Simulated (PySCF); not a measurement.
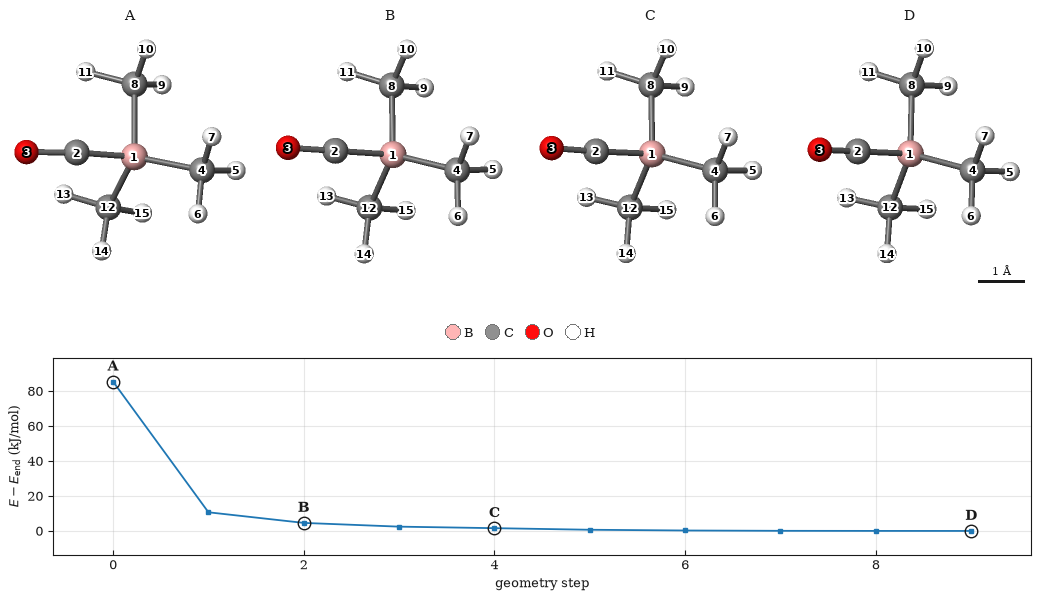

Frames of a relaxation of C4H9BO, marked on the history of the run. Style: ball-and-stick. Shown at a tilt.

The start comes from GFN2-xTB. Its atoms were then displaced at random by about 0.03 Å.

These are results of PBE0-D3(BJ)/def2-SVP geometry optimisation, gas phase (PySCF 2.14.0, density-fitted response routines), not measurements. 

Q: Describe the path.

A: After 9 geometry steps the energy has fallen by 85.4 kJ/mol. O3 moves most after the best rigid fit: 0.65 Å. By element the largest moves are O 0.65 Å, C 0.21 Å, H 0.19 Å, B 0.18 Å. Some distances before and after: B1–C8 1.740 → 1.637 Å, B1–C2 1.480 → 1.562 Å, C8–H9 1.022 → 1.103 Å, C4–H6 1.030 → 1.102 Å. Among the angles between lasting bonds that change: C2–B1–C4 122.1° → 105.2°, B1–C2–O3 164.6° → 179.8°, C2–B1–C12 94.9° → 105.4°. Cost: 58 s on 1 thread of Arm Neoverse V1, with other jobs on the host. From step 0 to 2: O3 moves most (0.23 Å), energy −80.8 kJ/mol. From step 2 to 4: O3 moves most (0.17 Å), energy −3.01 kJ/mol. From step 4 to 9: O3 moves most (0.28 Å), energy −1.59 kJ/mol.
